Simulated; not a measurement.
# 1T-BiSBr monolayer: electron bands

1T-BiSBr monolayer, with a = 3.989 Å in the plane. The plot shows bands computed with LDA (a plane-wave cutoff of 420 eV and 12 × 12 × 1 k-points). Zero is the top of the valence band.

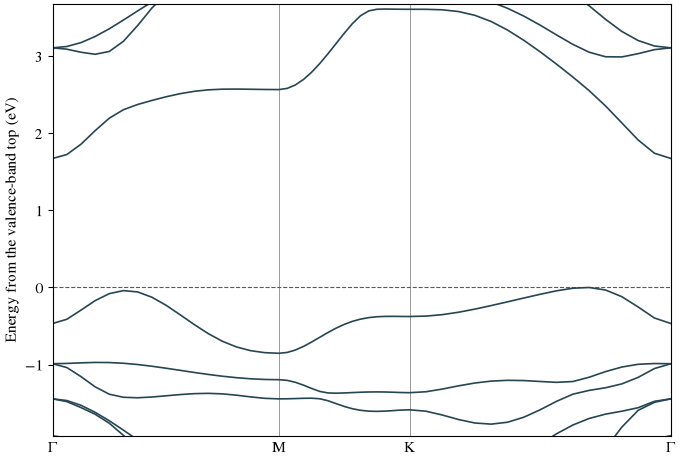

**Where on the path does the valence band peak?** Between Γ and K (about 31 % of the way from Γ).

**Where does the lowest empty state lie?** At Γ.

**Is the gap on this path direct, and how large is it?** Indirect, 1.67 eV; the smallest vertical gap is 2.14 eV.

Gaps from LDA tend to fall short of measured ones, often by a third or more. Spin–orbit coupling is left out.

The run (SCF, bands and DOS, LDA, BiSBr, 3 atoms, k-mesh 12×12×1, cutoff 420 eV) took 8.6 s on 4 threads of Arm Neoverse V2, shared host.
